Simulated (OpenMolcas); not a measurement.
## AlNH2ClF: excited-state calculation (part 1 of 3)

The run: excited-state calculation of AlNH2ClF, SMILES [NH2][Al]([F])[Cl]. Method and program: CASSCF/ANO-RCC-VDZP, DKH2 (OpenMolcas 26.06).

The geometry comes from this level: PBE0-D4/def2-TZVP.

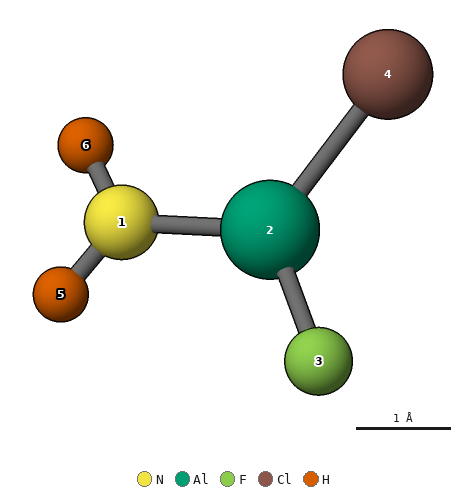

Figure 1. The structure (ball-and-stick view, seen at a tilt; atoms are numbered from 1 in the order of the input). Sticks mark near contacts. Bond lengths as drawn: Al–Cl 2.08 Å, Al–F 1.64 Å, Al–N 1.75 Å and H–N 1.01 Å.

The input
```
* AlClFH2N CASSCF

&GATEWAY
  COORD
  6
  angstrom
  N       -0.112300       0.982600      -0.025800
  Al       0.152500      -0.739100       0.092300
  F        1.041800      -1.345500       1.331100
  Cl      -0.641100      -2.049400      -1.313600
  H        0.246300       1.661500       0.624800
  H       -0.645100       1.426000      -0.754900
  BASIS=ANO-RCC-VDZP
  GROUP=NoSym
  RICD

&SEWARD

&RASSCF
  FILEORB=$CurrDir/step1.ScfOrb
  SPIN=1
  NACTEL=8 0 0
  INACTIVE=20
  RAS2=7
  CIROOT=5 5 1
  ORBLISTING=Nothing
```

Run as:
```bash
export MOLCAS_MEM=1860
pymolcas step2.input > step2.log
```

The program's output
```
--- Start Module: gateway ---

                                              &GATEWAY

                       available to each process: 1.9 GB of memory, 1 thread

++    Symmetry information:
      ---------------------

                    Character Table for C1

                             E
                    a        1  x, y, xy, Rz, z, xz, Ry, yz, Rx, I
--

++    Basis set information:
      ----------------------

      Basis set label: N.ANO-RCC...3S2P1D.

      Electronic valence basis set:
      ------------------
      Associated Effective Charge   7.000000 au
      Associated Actual Charge      7.000000 au
      Nuclear Model: Point charge

      Shell  nPrim  nBasis  Cartesian Spherical Contaminant
         s      14       3        X
         p       9       2        X
         d       4       1                 X

      Basis set label: AL.ANO-RCC...4S3P1D.

      Electronic valence basis set:
      ------------------
      Associated Effective Charge  13.000000 au
      Associated Actual Charge     13.000000 au
      Nuclear Model: Point charge

      Shell  nPrim  nBasis  Cartesian Spherical Contaminant
         s      17       4        X
         p      12       3        X
         d       5       1                 X

      Basis set label: F.ANO-RCC...3S2P1D.

      Electronic valence basis set:
      ------------------
      Associated Effective Charge   9.000000 au
      Associated Actual Charge      9.000000 au
      Nuclear Model: Point charge

      Shell  nPrim  nBasis  Cartesian Spherical Contaminant
         s      14       3        X
         p       9       2        X
         d       4       1                 X

      Basis set label: CL.ANO-RCC...4S3P1D.

      Electronic valence basis set:
      ------------------
      Associated Effective Charge  17.000000 au
      Associated Actual Charge     17.000000 au
      Nuclear Model: Point charge

      Shell  nPrim  nBasis  Cartesian Spherical Contaminant
         s      17       4        X
         p      12       3        X
         d       5       1                 X

      Basis set label: H.ANO-RCC...2S1P.

      Electronic valence basis set:
      ------------------
      Associated Effective Charge   1.000000 au
      Associated Actual Charge      1.000000 au
      Nuclear Model: Point charge

      Shell  nPrim  nBasis  Cartesian Spherical Contaminant
         s       8       2        X
         p       4       1        X
--

++    Molecular structure info:
      -------------------------

                    ************************************************
                    **** Cartesian Coordinates / bohr, angstrom ****
                    ************************************************

     Center  Label                x              y              z                     x              y              z
        1      N1              -0.212216       1.856845      -0.048755             -0.112300       0.982600      -0.025800
        2      AL2              0.288183      -1.396697       0.174422              0.152500      -0.739100       0.092300
        3      F3               1.968717      -2.542627       2.515414              1.041800      -1.345500       1.331100
        4      CL4             -1.211503      -3.872805      -2.482344             -0.641100      -2.049400      -1.313600
        5      H5               0.465440       3.139780       1.180701              0.246300       1.661500       0.624800
        6      H6              -1.219062       2.694749      -1.426554             -0.645100       1.426000      -0.754900

                    ***************************************
                    *    InterNuclear Distances / bohr    *
                    ***************************************

               1 N1            2 AL2           3 F3            4 CL4           5 H5            6 H6
    1 N1       0.000000
    2 AL2      3.299354        0.000000
    3 F3       5.539565        3.101225        0.000000
    4 CL4      6.304746        3.929195        6.071307        0.000000
    5 H5       1.901763        4.650122        6.027524        8.087421        0.000000
    6 H6       1.901093        4.644873        7.289112        6.651881        3.135822        0.000000

                    *******************************************
                    *    InterNuclear Distances / angstrom    *
                    *******************************************

               1 N1            2 AL2           3 F3            4 CL4           5 H5            6 H6
    1 N1       0.000000
    2 AL2      1.745943        0.000000
    3 F3       2.931412        1.641097        0.000000
    4 CL4      3.336328        2.079241        3.212797        0.000000
    5 H5       1.006369        2.460739        3.189628        4.279679        0.000000
    6 H6       1.006015        2.457961        3.857232        3.520024        1.659405        0.000000

                    **************************************
                    *    Valence Bond Angles / degree    *
                    **************************************
                          Atom centers                 Phi
                      5 H5       1 N1       6 H6       111.10
--

            Nuclear Potential Energy            197.66346646 au

--- Stop Module: gateway /rc=_RC_ALL_IS_WELL_ ---
--- Module gateway spent 1 second ---

--- Start Module: seward ---

                                              &SEWARD

                       available to each process: 1.9 GB of memory, 1 thread

               SEWARD will generate:
                  Multipole Moment integrals up to order  2
                  Kinetic Energy integrals
                  Nuclear Attraction integrals (point charge)
                  One-Electron Hamiltonian integrals
                  Velocity integrals
                  Relativistic Douglas-Kroll-Hess integrals:
                    - Parametrization         : EXP
                    - DKH order of Hamiltonian: 2
                    - DKH order of Properties : 0
                         - multipole moment operators
                         - electric potential operators
                         - contact operators
                  Orbital angular momentum around ( -0.0095  -1.9546  -0.3634 )
                  Velocity quadrupole around ( -0.0095  -1.9546  -0.3634 )
                  Atomic mean-field integrals
                  RI decomposed two-electron repulsion integrals stored Cholesky style
                   - acCD auxiliary basis
                   - CD Threshold:   1.00E-04

                   Integrals are discarded if absolute value <: 1.00E-14
                   Integral cutoff threshold is set to       <: 1.00E-16

            Nuclear Potential Energy            197.66346646 au

      Basis set specifications :
      Symmetry species         a
      Basis functions           74

--- Stop Module: seward /rc=_RC_ALL_IS_WELL_ ---
--- Module seward spent 1 second ---

--- Start Module: rasscf ---

                                              &RASSCF

                       available to each process: 1.9 GB of memory, 1 thread

      Header of the ONEINT file:
      --------------------------

      OrdInt status: non-squared

      Cartesian coordinates in angstrom:
      -----------------------------------------------------
      No.  Label        X            Y            Z
      -----------------------------------------------------
       1   N1        -0.11230000   0.98260000  -0.02580000
       2   AL2        0.15250000  -0.73910000   0.09230000
       3   F3         1.04180000  -1.34550000   1.33110000
       4   CL4       -0.64110000  -2.04940000  -1.31360000
       5   H5         0.24630000   1.66150000   0.62480000
       6   H6        -0.64510000   1.42600000  -0.75490000
      -----------------------------------------------------
      Nuclear repulsion energy =  197.66346646

++    Wave function specifications:
      -----------------------------

      Number of closed shell electrons          40
      Number of electrons in active shells       8
      Max number of holes in RAS1 space          0
      Max nr of electrons in RAS3 space          0
      Number of inactive orbitals               20
      Number of active orbitals                  7
      Number of secondary orbitals              47
      Spin quantum number                      0.0
      State symmetry                             1
--

++    Orbital specifications:
      -----------------------

      Symmetry species                           1
                                                 a
      Frozen orbitals                            0
      Inactive orbitals                         20
      Active orbitals                            7
      RAS1 orbitals                              0
      RAS2 orbitals                              7
      RAS3 orbitals                              0
      Secondary orbitals                        47
      Deleted orbitals                           0
      Number of basis functions                 74
--

++    CI expansion specifications:
      ----------------------------

      Number of CSFs                           490
      Number of spin combinations              630
      Number of determinants                  1225
      Number of root(s) required                 5
      Root chosen for geometry opt.              5
      CI roots used                              1     2     3     4     5
      weights                                0.200 0.200 0.200 0.200 0.200
      highest root included in the CI            5
      max. size of the explicit Hamiltonian    200
--

++    Optimization specifications:
      ----------------------------

      RASSCF algorithm: LK RI/DF
      Maximum number of macro iterations       200
      Maximum number of SX iterations          100
      Threshold for RASSCF energy            1.000E-08
      Threshold for max MO rotation          1.000E-01
      Threshold for max BLB element          1.000E-04
      Level shift parameter                  5.000E-01
      Make Quasi-Newton update
--

      The MO-coefficients are taken from the file:
      step1.ScfOrb
      Title: SCF orbitals

      Total molecular charge    0.00

      ************************************************************************************************************************
      *                                            Wave function control section                                             *
      ************************************************************************************************************************

                                         RASSCF iterations: Energy and convergence statistics
                                         ----------------------------------------------------

          iter iter root      energy       change     param      element    value   shift minimum  type update hh:mm:ss
 Nr of preliminary CI iterations:   3
        1   1   26    0  -858.45070364    0.00E+00  -1.61E-01*  14  38 1 -4.83E-02*  0.29   0.00    SX    NO    0:00:00
        2   4   10    0  -858.47192719   -2.12E-02*  5.19E-02   14  61 1 -2.04E-02*  0.30   0.00    SX    NO    0:00:00
        3   1    8    0  -858.47387836   -1.95E-03* -2.89E-02   17  28 1 -9.68E-03*  0.31   0.00    SX    NO    0:00:00
        4   4    8    0  -858.47496420   -1.09E-03*  1.99E-02   24  45 1  3.74E-03*  0.31   0.00    SX    NO    0:00:00
        5   3    8    0  -858.47531797   -3.54E-04*  2.68E-02   25  29 1  2.30E-03*  0.31   2.50    LS   YES    0:00:00
        6   3    8    0  -858.47552000   -2.02E-04*  1.91E-02   14  61 1  5.11E-03*  0.30   1.13    QN   YES    0:00:00
        7   4    7    0  -858.47566274   -1.43E-04* -1.30E-02   24  45 1 -1.26E-03*  0.31   1.25    QN   YES    0:00:00
        8   3    7    0  -858.47570003   -3.73E-05* -1.40E-02   21  30 1  7.86E-04*  0.31   1.72    QN   YES    0:00:00
        9   4    7    0  -858.47572169   -2.17E-05* -9.14E-03   14  61 1 -6.24E-04*  0.31   1.43    QN   YES    0:00:00
       10   4    7    0  -858.47573175   -1.01E-05* -1.92E-02   25  29 1 -4.24E-04*  0.31   2.01    QN   YES    0:00:00
       11   5    7    0  -858.47574484   -1.31E-05*  4.07E-02   21  30 1 -4.99E-04*  0.31   2.04    QN   YES    0:00:00
       12   5    7    0  -858.47576464   -1.98E-05*  1.08E-01*  21  30 1 -5.72E-04*  0.30   2.50    QN   YES    0:00:00
       13   5    8    0  -858.47581355   -4.89E-05*  2.88E-01*  14  61 1  1.30E-03*  0.30   2.50    QN   YES    0:00:00
       14   6    8    0  -858.47577707    3.65E-05*  1.00E-01*  20  27 1  5.17E-03*  0.30   0.53    QN   YES    0:00:00
       15   5    8    0  -858.47588889   -1.12E-04*  1.35E-02   14  61 1  3.01E-03*  0.30   1.47    QN   YES    0:00:00
       16   3    8    0  -858.47597106   -8.22E-05* -7.35E-02   24  45 1 -1.83E-03*  0.30   2.50    QN   YES    0:00:00
       17   4    8    0  -858.47621037   -2.39E-04* -2.10E-01*  17  28 1  1.89E-03*  0.30   2.44    QN   YES    0:00:00
       18   5    8    0  -858.47659027   -3.80E-04* -1.36E-01*  17  28 1  3.44E-03*  0.30   1.33    QN   YES    0:00:00
       19   5    8    0  -858.47673005   -1.40E-04* -3.21E-02   20  25 1  2.30E-03*  0.30   1.01    QN   YES    0:00:00
       20   4    8    0  -858.47687847   -1.48E-04* -3.20E-02   20  27 1 -2.56E-03*  0.30   2.11    LS   YES    0:00:00
       21   4    8    0  -858.47691768   -3.92E-05*  1.87E-02   20  27 1 -4.17E-03*  0.30   0.86    QN   YES    0:00:00
       22   4    8    0  -858.47698783   -7.02E-05*  1.68E-02   20  27 1 -2.22E-03*  0.30   1.95    LS   YES    0:00:00
       23   3    8    0  -858.47701073   -2.29E-05* -1.24E-02   14  61 1 -8.44E-04*  0.30   1.09    QN   YES    0:00:00
       24   4    7    0  -858.47702516   -1.44E-05* -1.09E-02   17  28 1 -5.08E-04*  0.30   1.47    QN   YES    0:00:00
       25   4    7    0  -858.47703296   -7.80E-06*  1.86E-02   20  27 1  3.51E-04*  0.30   1.73    QN   YES    0:00:00
       26   5    7    0  -858.47704027   -7.32E-06*  7.99E-02   20  27 1  4.10E-04*  0.30   2.50    QN   YES    0:00:00
       27   5    8    0  -858.47706892   -2.86E-05*  3.02E-01*  17  28 1  9.88E-04*  0.30   2.37    QN   YES    0:00:00
       28   5   10    0  -858.47702457    4.44E-05* -1.82E-02   17  28 1  3.58E-03*  0.30   0.49    SX   YES    0:00:00
       29   4   10    0  -858.47724126   -2.17E-04*  1.85E-01*  17  28 1  2.20E-03*  0.30   2.50    QN   YES    0:00:00
       30   5   10    0  -858.47767501   -4.34E-04* -7.63E-02   20  26 1 -1.23E-03*  0.30   1.53    QN   YES    0:00:00
       31   4   10    0  -858.47785590   -1.81E-04*  7.83E-02   17  28 1 -9.50E-04*  0.30   1.31    QN   YES    0:00:00
       32   4   10    0  -858.47789994   -4.40E-05*  2.17E-02   17  28 1 -8.15E-04*  0.30   1.55    QN   YES    0:00:00
       33   4    9    0  -858.47793755   -3.76E-05*  3.44E-02   20  23 1  4.05E-04*  0.30   1.22    QN   YES    0:00:00
       34   4    9    0  -858.47795957   -2.20E-05*  2.09E-02   20  23 1  3.83E-04*  0.30   1.89    QN   YES    0:00:00
       35   4   10    0  -858.47798154   -2.20E-05*  2.03E-02   20  27 1  4.18E-04*  0.30   1.77    QN   YES    0:00:00
       36   4   10    0  -858.47800277   -2.12E-05* -3.33E-02   15  23 1 -5.25E-04*  0.30   2.25    QN   YES    0:00:00
       37   5   10    0  -858.47803267   -2.99E-05* -4.52E-02   15  23 1 -5.64E-04*  0.30   2.17    QN   YES    0:00:00
       38   5   10    0  -858.47806831   -3.56E-05* -6.02E-02   20  26 1  4.74E-04*  0.30   2.26    QN   YES    0:00:00
       39   5   11    0  -858.47811096   -4.26E-05* -8.76E-02   16  23 1  5.07E-04*  0.30   2.23    QN   YES    0:00:00
       40   5   11    0  -858.47816990   -5.89E-05*  1.41E-01*  27  28 1  7.05E-04*  0.30   2.10    QN   YES    0:00:00
       41   5   13    0  -858.47826140   -9.15E-05*  1.64E-01*  20  23 1  1.01E-03*  0.30   1.56    QN   YES    0:00:00
       42   5   14    0  -858.47837827   -1.17E-04*  1.38E-01*  20  23 1  1.31E-03*  0.30   1.35    QN   YES    0:00:00
       43   5   14    0  -858.47855855   -1.80E-04*  1.48E-01*  22  29 1  1.59E-03*  0.30   1.70    QN   YES    0:00:00
       44   5   14    0  -858.47886324   -3.05E-04*  1.26E-01*  17  28 1 -1.89E-03*  0.30   1.74    QN   YES    0:00:00
       45   4   15    0  -858.47928903   -4.26E-04*  1.13E-01*  20  26 1 -1.98E-03*  0.29   1.92    QN   YES    0:00:00
       46   4   14    0  -858.47974517   -4.56E-04* -7.32E-02   20  26 1 -1.41E-03*  0.29   1.90    QN   YES    0:00:00
       47   4   13    0  -858.48001078   -2.66E-04* -1.48E-01*  26  30 1  1.17E-03*  0.29   1.15    QN   YES    0:00:00
       48   4   13    0  -858.48014779   -1.37E-04*  3.52E-02   26  30 1  1.40E-03*  0.29   0.84    QN   YES    0:00:00
       49   4   13    0  -858.48022984   -8.20E-05*  3.58E-02   26  30 1  1.00E-03*  0.29   2.14    LS   YES    0:00:00
       50   4   12    0  -858.48026121   -3.14E-05* -2.33E-02   26  30 1  5.95E-04*  0.29   1.10    QN   YES    0:00:00
       51   5   12    0  -858.48029401   -3.28E-05* -3.03E-02   26  30 1  3.75E-04*  0.29   1.54    QN   YES    0:00:00
       52   5   12    0  -858.48031198   -1.80E-05* -7.83E-03   22  29 1  3.14E-04*  0.29   0.94    QN   YES    0:00:00
       53   4   11    0  -858.48031686   -4.88E-06*  2.91E-03   16  35 1 -1.94E-04*  0.29   1.41    QN   YES    0:00:00
       54   4   10    0  -858.48031887   -2.02E-06*  2.60E-03   18  68 1 -7.96E-05   0.29   1.22    QN   YES    0:00:00
       55   4   10    0  -858.48031934   -4.69E-07*  1.07E-03   22  29 1 -4.01E-05   0.29   1.63    QN   YES    0:00:00
       56   4    9    0  -858.48031952   -1.74E-07*  7.13E-04   22  29 1 -2.83E-05   0.29   1.36    QN   YES    0:00:00
       57   3    8    0  -858.48031958   -6.55E-08* -3.67E-04    9  56 1  1.64E-05   0.29   1.53    QN   YES    0:00:00
       58   3    8    0  -858.48031961   -2.90E-08* -2.40E-04   16  27 1  1.55E-05   0.29   1.43    QN   YES    0:00:00
       59   1    7    0  -858.48031962   -8.79E-09   1.52E-04   16  27 1  7.43E-06   0.29   1.26    QN   YES    0:00:00
      Convergence after 59 iterations
       60   1    7    0  -858.48031962   -1.95E-09   1.52E-04   20  27 1  3.37E-06   0.29   1.26    QN   YES    0:00:00

      ************************************************************************************************************************
                                                      Wave function printout:
                       occupation of active orbitals, and spin coupling of open shells (u,d: Spin up or down)
      ************************************************************************************************************************

      Note: transformation to natural orbitals
      has been made, which may change the order of the CSFs.
```

Run time: the OpenMolcas run behind this (6 atoms in its input) needed 16 s (wall time) on one thread of Intel Xeon Platinum 8375C (Ice Lake). The host was shared with other jobs.
